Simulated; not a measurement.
# STM images of Al(322)

Constant-current images of Al(322), simulated with PBE-D3(BJ), 20 × 6 k-points in the plane, at a sample bias of −0.5 V and +0.5 V. Heights count from the topmost atom.

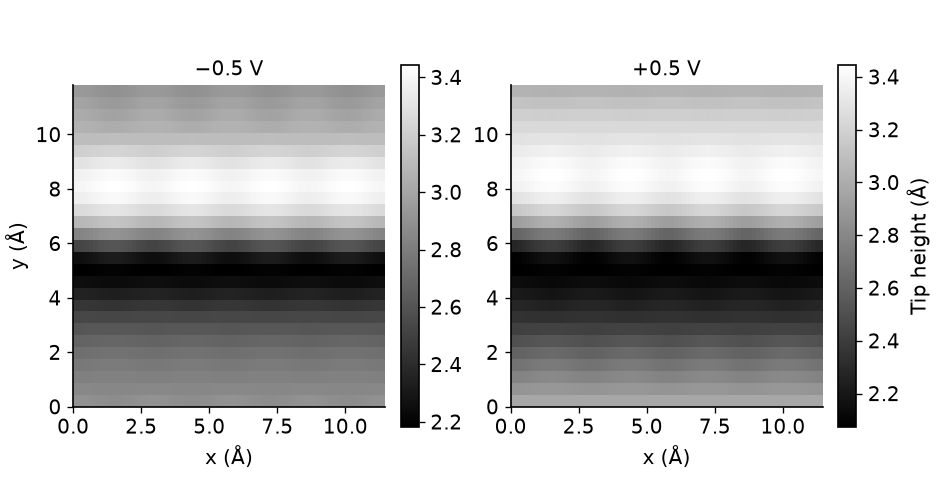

At −0.5 V, where electrons tunnel out of filled states of the sample, the tip stands highest along rows of Al atoms, the edges of this face's steps, and its height varies by 1.26 Å. At +0.5 V, where electrons tunnel into empty states of the sample, the tip stands highest along rows of Al atoms, the edges of this face's steps, and its height varies by 1.37 Å. Both polarities show the maximum at the same kind of site. The images rest on the density of states at the tip's centre (Tersoff–Hamann), without a real tip's shape or forces.

The run (SCF and DOS, PBE-D3(BJ), Al, 19 atoms, k-mesh 20×6×1, cutoff 420 eV) took 4.5 min on 2 threads of Arm Neoverse V1, shared host.
